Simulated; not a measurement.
# interstitial Li in Si: molecular dynamics

The plan is to see whether the interstitial stays in its void or moves on. The start is relaxed first. Runs: 200 steps of 1 fs at constant energy, with velocities drawn for 1800 K; 300 steps of 1 fs under a Nosé-Hoover thermostat at 1260 K. The host cell (diamond) has 16 atoms, cell charge +1; the extra atom is the last.

Method: DFT LDA, plane waves, PAW, scalar-relativistic, no spin polarisation.

### Step 1. The starting structure

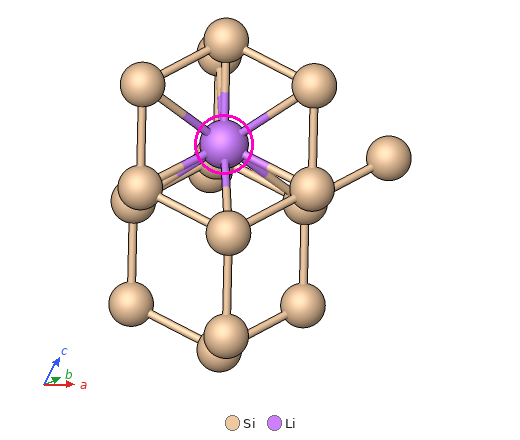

Start, viewed from a free direction; silicon light orange, lithium purple. Each atom of the cell is drawn once, at one copy chosen for all pictures, so bonds across the cell's faces may be missing. Ringed: Li17.

The coordinates stand in the first input below.

### Step 2. Preparing the start

Contents of input.yaml:

```yaml
accuracy: low
crystal:
  lattice:
    - [0.0, 5.43, 5.43]
    - [5.43, 0.0, 5.43]
    - [5.43, 5.43, 0.0]
  atoms:
    - { symbol: Si, position: [0.0, 0.0, 0.0] }
    - { symbol: Si, position: [0.125, 0.125, 0.125] }
    - { symbol: Si, position: [0.0, 0.0, 0.5] }
    - { symbol: Si, position: [0.125, 0.125, 0.625] }
    - { symbol: Si, position: [0.0, 0.5, 0.0] }
    - { symbol: Si, position: [0.125, 0.625, 0.125] }
    - { symbol: Si, position: [0.0, 0.5, 0.5] }
    - { symbol: Si, position: [0.125, 0.625, 0.625] }
    - { symbol: Si, position: [0.5, 0.0, 0.0] }
    - { symbol: Si, position: [0.625, 0.125, 0.125] }
    - { symbol: Si, position: [0.5, 0.0, 0.5] }
    - { symbol: Si, position: [0.625, 0.125, 0.625] }
    - { symbol: Si, position: [0.5, 0.5, 0.0] }
    - { symbol: Si, position: [0.625, 0.625, 0.125] }
    - { symbol: Si, position: [0.5, 0.5, 0.5] }
    - { symbol: Si, position: [0.625, 0.625, 0.625] }
    - { symbol: Li, position: [0.2511643, 0.7519258, 0.747014] }
total_charge: 1
basis:
  ecutwfc: 420.0
kpoints:
  mp_grid: { grid: [2, 2, 2] }
hamiltonian:
  xc: lda
  pseudopotentials: { kind: paw, paw: { folder: soft_1 } }
scf:
  occupations: { method: fermi_dirac, width: 0.05 }
  lower_state_search: "off"
relax:
  f_tol: 0.08
  max_steps: 25
  adjacent_minimum: "off"
```

On the command line:

```bash
$ dft run input.yaml --threads 1 --pin off --max-ram 3072MiB --backend cpu --events-out ev --progress --plain --runs-dir out
```

Standard output:

```text
Warning: <dir> the record states the generating functional pbe (its physics header spells it `PBE`), which answers neither for hamiltonian.xc's functional nor for the lda family's — results may be inconsistent (PPs are generated against a specific XC)
Warning: <dir> the record states the generating functional pbe (its physics header spells it `PBE`), which answers neither for hamiltonian.xc's functional nor for the lda family's — results may be inconsistent (PPs are generated against a specific XC)
Warning: RAYON_NUM_THREADS=1 ignored (pool sized by the plan → 1); use --threads N
Engine: dft, aarch64-unknown-linux-gnu
Pseudopotentials: kind: paw
Pseudopotential: Si, paw, valence charge 4, recommended cutoff 420 eV (normal), <dir>
Pseudopotential: Li, paw, valence charge 3, recommended cutoff 420 eV (normal), <dir>
Functional definition: SPW92
  exchange = slater_x
  correlation = pw_c
Crystal: 17 atoms, lattice volume = 320.206 Å³
Basis set: ecut = 420 eV, 6231 PW (Γ)
Bands: 50, of which v1, the nominal top of the filled ones, is band 33 counted from 1 (32 counted from 0)
Symmetry: 1 space group operations
Space group: P1 (ITA 1), of the structure as read, at distance tolerance 6.8e-5 Å
k-points: 8
Non-local potential: Si, projectors of the file, l = 0: 2, l = 1: 2, l = 2: 1
Non-local potential: Li, projectors of the file, l = 0: 3, l = 1: 2, l = 2: 1
PAW form: soft (Blöchl's): semilocal exchange-correlation on the pseudo side does not see the compensation charge
PAW frozen core: Si, regenerated for the run's functional, and the local potential with it (the file was generated under x = pbe(κ = 0.804, μ = 0.2195149727645171), c = pbe(β = 0.06672455060314922))
PAW one-centre angular grid: Si, 110 points (default); XC on 64 Gauss nodes
PAW one-centre angular grid: Li, 110 points (default); XC on 64 Gauss nodes
Initial density: superposition of atomic densities (chi_scale 0.1, normalization cell, long waves kept (reshape's long-wave potential 0.03 eV rms))
Initial wavefunctions: pseudopotential atomic-orbital guess
Functional: x = slater, c = lda
SCF iter   1: F=—  HF=-9948.622227 eV  |F-HF|=—  |Δ(HF+E_count)|=         —  Δρ=4.96e-2  dr2=1.13e1  ethr=3.10e-3  ⟨swp⟩=10.2  Hψ=2465  notcnv=0  defer=15
preconditioner: auto → Resta (q_TF=auto, 2.097 Å⁻¹)  ε∞=5.2  [insulator: Δε(μ)=0.728 eV  Ē_g=8.099 eV  σ=0.050 eV  W_gap=1.00  n_scr=58 (ndim 8)  ℏωp=16.6 eV  f_vac=0.000  D(μ)=0.01/eV (n_scr^D=0)  ε∞_Penn≈5.2]
SCF iter   2: F=—  HF=-9946.161516 eV  |F-HF|=—  |Δ(HF+E_count)|=    2.46e0  Δρ=2.77e-2  dr2=3.03e0  ethr=3.10e-3  ⟨swp⟩=3.0  Hψ=739  notcnv=0  defer=64
SCF iter   3: F=—  HF=-9945.200753 eV  |F-HF|=—  |Δ(HF+E_count)|=   9.61e-1  Δρ=3.43e-3  dr2=6.68e-2  ethr=3.10e-3  ⟨swp⟩=3.9  Hψ=686  notcnv=0  defer=64
SCF iter   4: F=—  HF=-9945.193684 eV  |F-HF|=—  |Δ(HF+E_count)|=   7.07e-3  Δρ=1.16e-3  dr2=4.57e-3  ethr=1.01e-4  ⟨swp⟩=4.5  Hψ=793  notcnv=0  defer=48
SCF iter   5: F=—  HF=-9945.195036 eV  |F-HF|=—  |Δ(HF+E_count)|=   1.35e-3  Δρ=1.51e-4  dr2=1.33e-4  ethr=6.92e-6  ⟨swp⟩=1.9  Hψ=596  notcnv=0  defer=48
SCF iter   6: F=-9945.195061 eV  HF=-9945.195063 eV  |F-HF|=1.18e-6  |Δ(HF+E_count)|=   2.71e-5  Δρ=2.33e-5  dr2=2.52e-6  ethr=1.52e-7  ⟨swp⟩=3.0  Hψ=1406  notcnv=0
SCF 1 converged in 6 iterations: F = -9945.195061 eV  dr2 = 2.52e-6
relax step   1: F+E_penalty+E_count = -9945.19506144 eV  Δ(F+E_penalty+E_count) = +0.000e0 eV  max|allowed force component| = 5.204e-1 eV/Å  Δτ_max = 0.0000 Å  (6 SCF iters, dr2 threshold 1.00e-4 eV, accepted)
Initial density: handed on by an earlier stage of this run
Initial wavefunctions: those handed on with the density
iter 1 solved again at ethr=5.62e-5 eV; its pass at ethr=3.10e-3 eV (dr2=3.71e-2 eV) is discarded
SCF iter   1: F=—  HF=-9945.301112 eV  |F-HF|=—  |Δ(HF+E_count)|=         —  Δρ=2.29e-3  dr2=4.27e-2  ethr=5.62e-5  ⟨swp⟩=2.6  Hψ=1301  notcnv=0  defer=48
preconditioner: auto → Resta (q_TF=auto, 2.097 Å⁻¹)  ε∞=5.4  [insulator: Δε(μ)=0.532 eV  Ē_g=7.936 eV  σ=0.050 eV  W_gap=0.99  n_scr=58 (ndim 8)  ℏωp=16.6 eV  f_vac=0.000  D(μ)=0.16/eV (n_scr^D=0)  ε∞_Penn≈5.4]
SCF iter   2: F=—  HF=-9945.292111 eV  |F-HF|=—  |Δ(HF+E_count)|=   9.00e-3  Δρ=9.59e-4  dr2=4.16e-3  ethr=5.62e-5  ⟨swp⟩=2.1  Hψ=505  notcnv=0  defer=48
SCF iter   3: F=—  HF=-9945.291274 eV  |F-HF|=—  |Δ(HF+E_count)|=   8.38e-4  Δρ=2.40e-4  dr2=1.46e-4  ethr=6.30e-6  ⟨swp⟩=2.1  Hψ=527  notcnv=0  defer=48
SCF iter   4: F=-9945.291266 eV  HF=-9945.291266 eV  |F-HF|=4.37e-7  |Δ(HF+E_count)|=   7.39e-6  Δρ=3.55e-5  dr2=4.14e-6  ethr=2.56e-8  ⟨swp⟩=3.1  Hψ=1480  notcnv=0
SCF 2 converged in 4 iterations: F = -9945.291266 eV  dr2 = 4.14e-6
relax step   2: F+E_penalty+E_count = -9945.29126577 eV  Δ(F+E_penalty+E_count) = -9.620e-2 eV  max|allowed force component| = 9.408e-2 eV/Å  Δτ_max = 0.0369 Å  (4 SCF iters, dr2 threshold 1.69e-5 eV, accepted)
SCF iter   1: F=—  HF=-9945.295663 eV  |F-HF|=—  |Δ(HF+E_count)|=         —  Δρ=6.34e-4  dr2=4.09e-3  ethr=3.18e-5  ⟨swp⟩=3.0  Hψ=845  notcnv=0  defer=48
preconditioner: auto → Resta (q_TF=auto, 2.097 Å⁻¹)  ε∞=5.4  [insulator: Δε(μ)=0.531 eV  Ē_g=7.935 eV  σ=0.050 eV  W_gap=0.99  n_scr=58 (ndim 8)  ℏωp=16.6 eV  f_vac=0.000  D(μ)=0.16/eV (n_scr^D=0)  ε∞_Penn≈5.4]
SCF iter   2: F=—  HF=-9945.294797 eV  |F-HF|=—  |Δ(HF+E_count)|=   8.67e-4  Δρ=2.34e-4  dr2=3.16e-4  ethr=6.20e-6  ⟨swp⟩=1.1  Hψ=485  notcnv=0  defer=48
SCF iter   3: F=—  HF=-9945.294740 eV  |F-HF|=—  |Δ(HF+E_count)|=   5.66e-5  Δρ=5.80e-5  dr2=1.09e-5  ethr=4.78e-7  ⟨swp⟩=2.2  Hψ=500  notcnv=0  defer=48
SCF iter   4: F=—  HF=-9945.294711 eV  |F-HF|=—  |Δ(HF+E_count)|=   2.94e-5  Δρ=1.62e-5  dr2=8.89e-7  ethr=1.65e-8  ⟨swp⟩=2.0  Hψ=576  notcnv=0  defer=48
SCF iter   5: F=-9945.294711 eV  HF=-9945.294711 eV  |F-HF|=1.26e-8  |Δ(HF+E_count)|=   7.57e-8  Δρ=3.34e-6  dr2=4.63e-8  ethr=1.52e-10  ⟨swp⟩=5.0  Hψ=1279  notcnv=0
SCF 3 converged in 5 iterations: F = -9945.294711 eV  dr2 = 4.63e-8
relax step   3: F+E_penalty+E_count = -9945.29471054 eV  Δ(F+E_penalty+E_count) = -3.445e-3 eV  max|allowed force component| = 1.483e-2 eV/Å  Δτ_max = 0.0063 Å  (5 SCF iters, accepted)
SCF converged after 5 iterations
Free energy (F): -9945.294711 eV
Harris-Foulkes:  -9945.294711 eV  (|F-HF|=1.26e-8)
Internal energy: -9945.292162 eV  (E = F + TS)
E sigma→0 (E₀):  -9945.293436 eV
Entropy (-TS):   -0.002549 eV (-0.150 meV/atom)
Fermi energy:    6.539432 eV
--- Per-component energies (eV) ---
  E_band       = -1.932095
  E_kinetic    = 665.709031
  E_local      = -534.321239  (includes V_loc(G=0)·N_el)
  E_nonlocal   = 359.187146
  E_hartree    = 164.741501
  E_xc         = -897.788169
  E_vxc        = -771.492978  (∫ρ·V_xc dr)
  E_paw        = -7782.364955  (= ΣΔE_a)
  E_vpaw       = -50.498351  (= ΣTr[D̂ρ^β])
  E_aug_tail   = 0.000828  (compensation charges beyond the density's cutoff)
  E_ewald      = -1921.805597
  E_core_change = 1.349293  (= ΣΔE_core)
  E_smearing   = -0.002549  (= −TS)
  E_closure    = 0.000000  (closes the sum)
  E_deformation_potential = 13.071136  (in the stress; not in F)
  Σ components = -9945.294711   (vs F -9945.294711, Δ=0.00e0)
--- Forces (eV/Å), atoms counted from 1 ---
  atom   1  Si     0.00348152    -0.00199913     0.00192708
  atom   2  Si     0.00398630    -0.00320721    -0.00448633
  atom   3  Si     0.00081441    -0.00210751     0.00095721
  atom   4  Si    -0.00140272    -0.00199742     0.00333539
  atom   5  Si    -0.00105537    -0.00108198    -0.00441513
  atom   6  Si    -0.00067492    -0.00155459     0.00287584
  atom   7  Si     0.00013412     0.00023908    -0.00059581
  atom   8  Si    -0.00103515    -0.00195047     0.00366573
  atom   9  Si    -0.00005943    -0.00012290     0.00035094
  atom  10  Si     0.00444150     0.00466825     0.00342493
  atom  11  Si     0.00020169    -0.00042465     0.00159154
  atom  12  Si    -0.00513177    -0.00488758     0.00465732
  atom  13  Si    -0.00167397     0.00384827     0.00161527
  atom  14  Si    -0.00308848     0.00387800    -0.00413767
  atom  15  Si    -0.00246338     0.00048781     0.00067124
  atom  16  Si    -0.00111194    -0.00227524     0.00335241
  atom  17  Li     0.00465263     0.00851175    -0.01483188
  max |Σ_I F_I| component: 4.19e-5 eV/Å
--- Relaxed structure (3 steps of the walk, 3 accepted, 0 SCFs on fresh bases) ---
  F+E_penalty+E_count = -9945.29471054 eV   max|allowed force component| = 1.483e-2 eV/Å
  atoms:
    - { symbol: Si, position: [-0.0018883738182425835, 0.002017020637150771, 0.0017765593981843362] }
    - { symbol: Si, position: [0.1274739268639425, 0.12424688182661102, 0.12409563230426826] }
    - { symbol: Si, position: [-0.001940812582213868, 0.002013324733129408, 0.4980086232658828] }
    - { symbol: Si, position: [0.12273658314091943, 0.13188930548653024, 0.6226605825191407] }
    - { symbol: Si, position: [-0.0018518339653136318, 0.49815833569862555, 0.0017735080434519712] }
    - { symbol: Si, position: [0.12293117830989908, 0.6229445583273635, 0.13121765296513432] }
    - { symbol: Si, position: [0.00015228365261527044, 0.5002474152622058, 0.49961205758915506] }
    - { symbol: Si, position: [0.12281631002829896, 0.622828846866718, 0.6227377924841606] }
    - { symbol: Si, position: [0.499982910689041, -2.700720213688612e-5, 4.178692943990203e-5] }
    - { symbol: Si, position: [0.6242016520816185, 0.12422624393865417, 0.12407644183165428] }
    - { symbol: Si, position: [0.5019785814512892, 0.00201385404286919, 0.4979870287913477] }
    - { symbol: Si, position: [0.6241558745189247, 0.12418036577502223, 0.627545254102698] }
    - { symbol: Si, position: [0.5019805195161393, 0.49813573272447975, 0.0017751273576044335] }
    - { symbol: Si, position: [0.6242346819130136, 0.6274614770646831, 0.12410775447098488] }
    - { symbol: Si, position: [0.5019768702485096, 0.4980829520918705, 0.4980223060091191] }
    - { symbol: Si, position: [0.6317883084177555, 0.6227789147157267, 0.6226895540230797] }
    - { symbol: Li, position: [0.250435639533804, 0.7507275780104975, 0.7488863379146945] }
```

It took 12 s on 1 thread of Arm Neoverse V2, shared host; peak memory 0.46 GiB.

The steps of the relaxation:

```csv
step,energy from step 1 (eV/cell),largest force component (eV/Å)
1,0.0000,0.5204
2,-0.0962,0.0941
3,-0.0997,0.0148
```

Step 1 is the start.

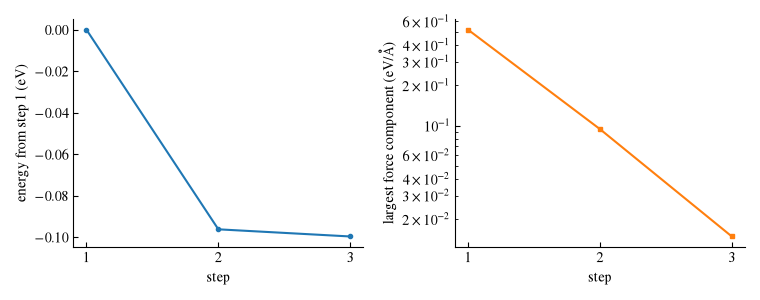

How energy and force went from step to step.

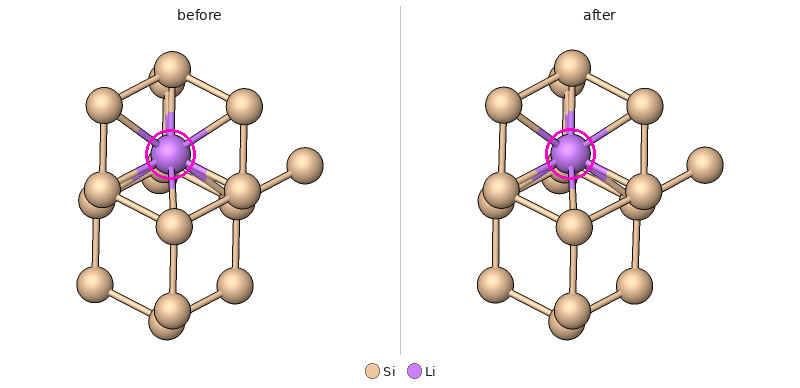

Before and after, at one scale. Each atom of the cell is drawn once, at one copy chosen for all pictures, so bonds across the cell's faces may be missing.

The largest move, 0.04 Å, is shared by several atoms, Si4 among them.

### Step 3. Run 1

200 steps of 1 fs at constant energy, with velocities drawn for 1800 K, from the relaxed start.

Contents of input.yaml:

```yaml
accuracy: low
crystal:
  lattice:
    - [0.0, 5.43, 5.43]
    - [5.43, 0.0, 5.43]
    - [5.43, 5.43, 0.0]
  atoms:
    - { symbol: Si, position: [-0.00188837, 0.00201702, 0.00177656] }
    - { symbol: Si, position: [0.12747393, 0.12424688, 0.12409563] }
    - { symbol: Si, position: [-0.00194081, 0.00201332, 0.49800862] }
    - { symbol: Si, position: [0.12273658, 0.13188931, 0.62266058] }
    - { symbol: Si, position: [-0.00185183, 0.49815834, 0.00177351] }
    - { symbol: Si, position: [0.12293118, 0.62294456, 0.13121765] }
    - { symbol: Si, position: [0.00015228, 0.50024742, 0.49961206] }
    - { symbol: Si, position: [0.12281631, 0.62282885, 0.62273779] }
    - { symbol: Si, position: [0.49998291, -2.701e-05, 4.179e-05] }
    - { symbol: Si, position: [0.62420165, 0.12422624, 0.12407644] }
    - { symbol: Si, position: [0.50197858, 0.00201385, 0.49798703] }
    - { symbol: Si, position: [0.62415587, 0.12418037, 0.62754525] }
    - { symbol: Si, position: [0.50198052, 0.49813573, 0.00177513] }
    - { symbol: Si, position: [0.62423468, 0.62746148, 0.12410775] }
    - { symbol: Si, position: [0.50197687, 0.49808295, 0.49802231] }
    - { symbol: Si, position: [0.63178831, 0.62277891, 0.62268955] }
    - { symbol: Li, position: [0.25043564, 0.75072758, 0.74888634] }
total_charge: 1
basis:
  ecutwfc: 420.0
kpoints:
  mp_grid: { grid: [2, 2, 2] }
hamiltonian:
  xc: lda
  pseudopotentials: { kind: paw, paw: { folder: soft_1 } }
scf:
  occupations: { method: fermi_dirac, width: 0.002 }
  lower_state_search: "off"
  max_iter: 83
md:
  timestep: 1
  n_steps: 200
  ensemble: nve
  temperature: 1800.0
  initial_velocities: maxwell_boltzmann
  seed: 894650
```

On the command line:

```bash
$ dft run input.yaml --threads 1 --pin off --max-ram 3072MiB --backend cpu --events-out ev --progress --plain --runs-dir out
```

Standard output (excerpt; [...] marks lines left out):

```text
Warning: md: disabling space-group detection — thermal motion breaks the input geometry's symmetry, so no spatial operation reduces the k-mesh or symmetrises the density; time reversal is kept, so that k and −k are solved as one point where they differ and the mesh holds both, and exact [...]
Warning: <dir> the record states the generating functional pbe (its physics header spells it `PBE`), which answers neither for hamiltonian.xc's functional nor for the lda family's — results may be inconsistent (PPs are generated against a specific XC)
[...]
Warning: RAYON_NUM_THREADS=1 ignored (pool sized by the plan → 1); use --threads N
[...]
[... 1 set-up line as earlier in the session ...]
[...]
md step     6: t =     6.00 fs  T =  1487.8 K  F+E_penalty+E_count = -9944.64730411 eV  E_kin = 3.076923 eV  conserved = -9941.57038119 eV  (3 SCF iters)
[...]
md step    12: t =    12.00 fs  T =   859.3 K  F+E_penalty+E_count = -9943.34502090 eV  E_kin = 1.777099 eV  conserved = -9941.56792143 eV  (7 SCF iters)
[...]
md step    18: t =    18.00 fs  T =   502.0 K  F+E_penalty+E_count = -9942.60542729 eV  E_kin = 1.038264 eV  conserved = -9941.56716356 eV  (3 SCF iters)
[...]
md step    22: t =    22.00 fs  T =   546.2 K  F+E_penalty+E_count = -9942.69750303 eV  E_kin = 1.129617 eV  conserved = -9941.56788621 eV  (2 SCF iters)
md step    23: t =    23.00 fs  T =   585.3 K  F+E_penalty+E_count = -9942.77862152 eV  E_kin = 1.210465 eV  conserved = -9941.56815623 eV  (3 SCF iters)
```

### Step 4. More of the same log: dynamics from the start

Output, continued (excerpt; [...] marks lines left out):

```text
md step    24: t =    24.00 fs  T =   631.7 K  F+E_penalty+E_count = -9942.87496050 eV  E_kin = 1.306528 eV  conserved = -9941.56843286 eV  (2 SCF iters)
[...]
md step    37: t =    37.00 fs  T =  1142.4 K  F+E_penalty+E_count = -9943.93247147 eV  E_kin = 2.362677 eV  conserved = -9941.56979407 eV  (3 SCF iters)
[...]
  atom   5  Si     0.72116225    -0.44820427    -0.49132357
  atom   6  Si    -0.24660522     0.40291545    -0.10032034
  atom   7  Si     1.31287126    -0.74489793     2.29458079
  atom   8  Si     1.86309729    -2.08418886    -1.58884041
[...]
--- Band table (eV; the first three rows and the last of 8) ---
[...]
--- MD trajectory: 200 steps, t = 0.0 → 200.0 fs ---
  final state: T = 782.0 K   F+E_penalty+E_count = -9943.18601074 eV   E_kin = 1.617260 eV
  conserved energy: peak-to-peak 4.488e-3 eV (2.640e-4 eV/atom) over 200.0 fs
```

It took 9.5 min on 1 thread of Arm Neoverse V2, shared host; peak memory 0.53 GiB.

### Step 5. What the atoms did

One step in 15; energies are changes from step 0; msd is the mean square displacement from the start, the centre of mass held:

```csv
time (fs),T (K),potential energy change (meV/atom),total energy change (meV/atom),msd Li (Å²),msd Si (Å²)
0.0,1800,0.0,0.00,0.000,0.000
15.0,619,143.9,0.25,0.079,0.023
30.0,951,103.4,0.12,0.043,0.044
45.0,1021,94.9,0.13,0.009,0.067
60.0,471,161.8,0.18,0.084,0.096
75.0,660,138.9,0.15,0.054,0.103
90.0,902,109.4,0.13,0.020,0.094
105.0,669,137.8,0.18,0.072,0.083
120.0,888,111.1,0.14,0.157,0.061
135.0,1063,89.7,0.14,0.141,0.040
150.0,878,112.3,0.17,0.079,0.033
165.0,1029,93.9,0.15,0.103,0.027
180.0,1095,86.0,0.13,0.126,0.031
195.0,696,134.5,0.19,0.100,0.049
200.0,782,124.0,0.17,0.084,0.053
```

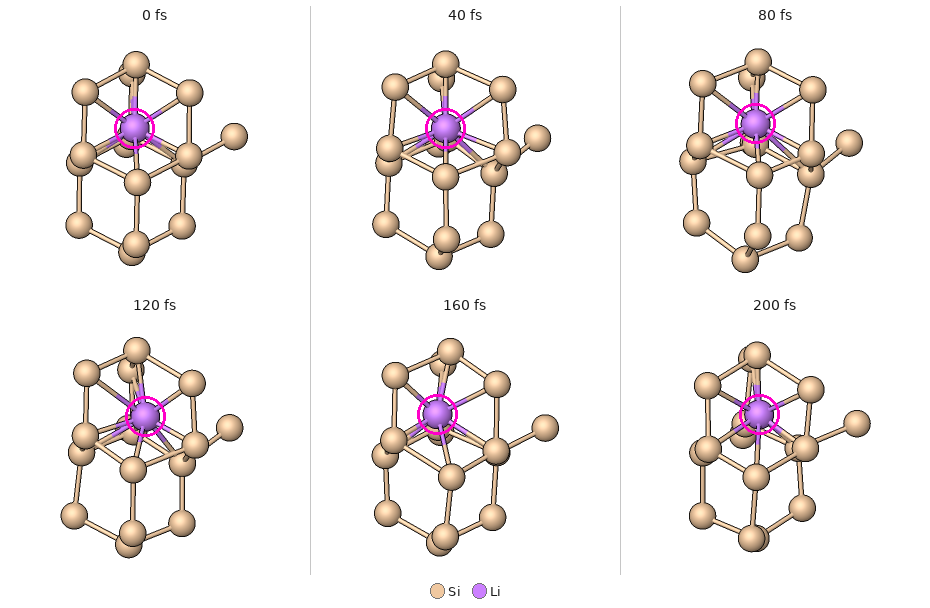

The system at six times, viewed from a free direction. Each atom of the cell is drawn once, at one copy chosen for all pictures, so bonds across the cell's faces may be missing. Atoms are followed across the cell's faces. Sticks are the contacts of the first frame, kept unless stretched by 40 %.

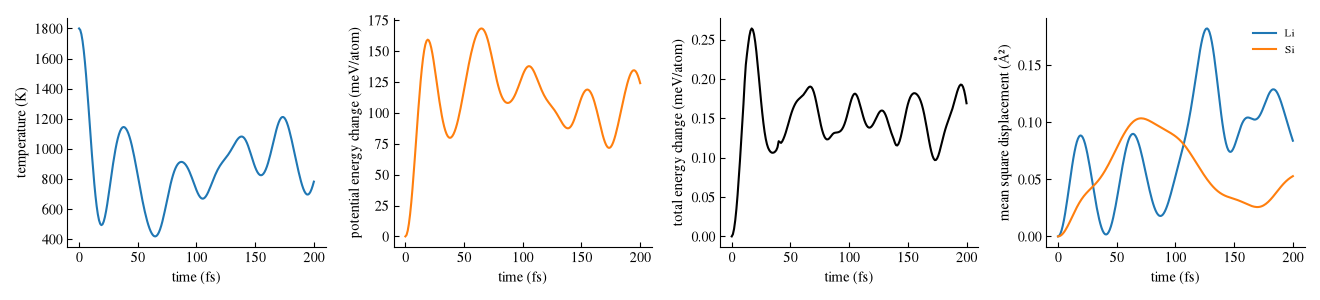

Time series of the run, each on its own scale.

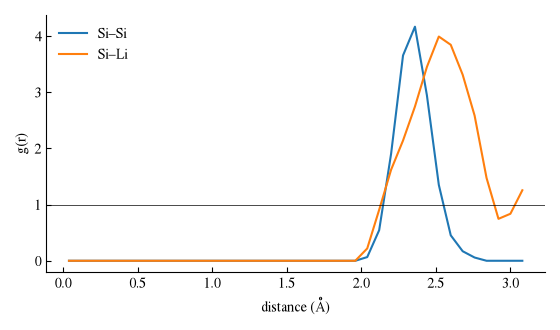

Pair distribution functions over the second half of the run, in bins of 0.08 Å, lightly smoothed, out to 3.1 Å.

First peaks of g(r) (not always the tallest), and, where a minimum follows, the mean number of second-named atoms round a first-named one up to the next minimum:

```csv
pair,peak (Å),height,minimum (Å),neighbours
Si–Si,2.36,4.2,2.84,4.0
Si–Li,2.52,4.0,-,-
```

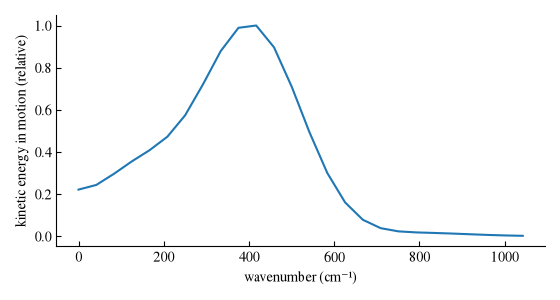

Power spectrum of the mass-weighted velocities; a run of 200 fs resolves no finer than about 330 cm⁻¹.

Maxima of the velocity power spectrum (cm⁻¹, relative height; resolution about 330 cm⁻¹): 420 (100).

(Continued in part 2 of 3.)
